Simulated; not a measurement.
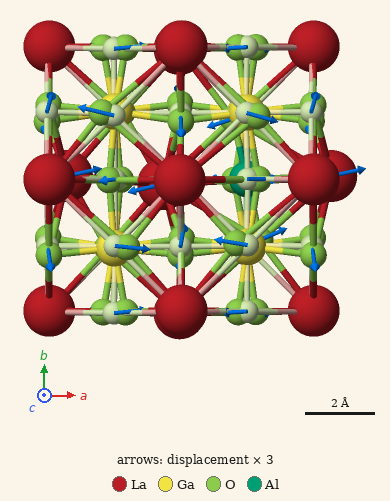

A relaxation of a defect cell of composition La$_{8}$Ga$_{8}$O$_{24}$Al (cell charge +2). The starting structure is drawn faded, the final one solid; blue arrows show the displacements, 3 times their true length.

A ball-and-stick model of the atoms within 5.8 Å of the atom that moves most (axes of the cell of the calculation), seen along the c axis.

Level of theory: DFT, PBEsol, PAW, plane waves. Settings: plane-wave cutoff 420 eV; k-point mesh 1 × 1 × 1; mesh shifted by (0.25, 0.25, 0.25); collinear spin; atoms relaxed in a fixed cell; force threshold 0.03 eV/Å; at most 80 steps.

**What did the optimiser do to the structure, and how much energy did it gain?**

A La atom moves most: 0.54 Å roughly along [−3 −1 0]. By element the largest moves are La 0.54 Å, O 0.46 Å, Ga 0.10 Å, Al 0.04 Å. The cell stays as it was. Near-neighbour distances that change, for instance: La–La 3.854 → 2.824 Å, La–O 2.703 → 3.321 Å, La–O 2.742 → 3.326 Å, La–O 2.757 → 3.334 Å. Among the angles between lasting bonds that change: La–O–Ga 89.1° → 114.2°, Ga–O–Ga 178.5° → 156.8°, Ga–O–Ga 177.5° → 156.3°. Over 12 geometry steps the energy falls by 13.046 eV per cell of the calculation. Largest force component: 24 eV/Å at the start, 0.0063 eV/Å at the end.

Limits of the set-up: the periodic images lie only 7.7 Å apart, so the values are limited by the cell's size; the cell is charged, on a uniform background, and energies carry no finite-size correction.

Run time: the PBEsol relaxation behind this (41 atoms in its input) took 2 min of wall time on 7 threads of Arm Neoverse V2. Command: `dft run in.yaml --threads 7 --pin off --max-ram 13300MiB --runs-dir r --events-out ev --progress --plain`. The host was shared, and the program was a development build.
